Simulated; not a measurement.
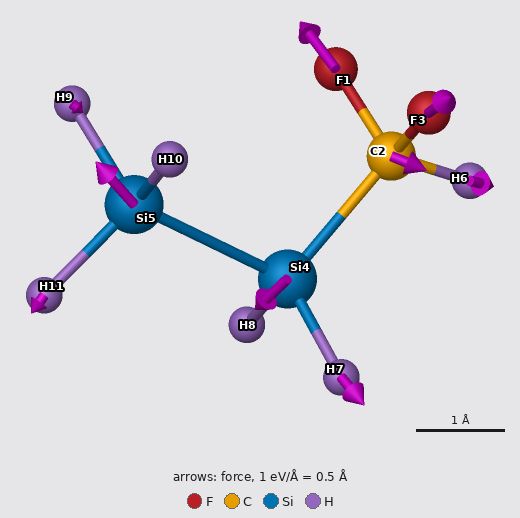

Starting geometry of CH6F2Si2 (coarse preliminary run) with the computed forces as purple arrows. The picture is a ball-and-stick view, seen at a tilt.

The start comes from a force field.

All numbers below come from RKS PBE-D4/def2-SVP. (force threshold 0.03 eV/Å; at most 200 steps)

**Is this structure relaxed? If not, where do the atoms go?**

It isn't relaxed: the largest force vector, on F1, is 1.78 eV/Å. The final displacements follow the starting forces only in part (cosine between the two patterns 0.66). Over 4 accepted moves (5 points after the start) the energy falls by 5.61 kcal/mol. Largest force component: 1.5 eV/Å at the start, 0.014 eV/Å at the end. The line search rejected the trial step at point 3 of the run, counted from 0. The atom that moves furthest after the best rigid fit is H11 (0.10 Å). By element the largest moves are H 0.10 Å, Si 0.09 Å, F 0.08 Å, C 0.04 Å. Some distances before and after: Si4–Si5 2.258 → 2.349 Å, C2–Si4 1.866 → 1.940 Å, Si4–H7 1.452 → 1.505 Å, F1–C2 1.336 → 1.377 Å. Among the angles between lasting bonds that change: Si4–Si5–H9 115.0° → 109.7°, C2–Si4–H7 113.0° → 108.5°, H9–Si5–H10 105.8° → 109.4°.

Time and hardware: the run behind this (11 atoms in its input) needed 8 s of wall time on 4 threads of Arm Neoverse V1. The command was `dft run in.yaml --threads 4 --pin off --events-out ev --progress --plain --max-ram 10444MiB`. The host was shared, and the program was a development build.
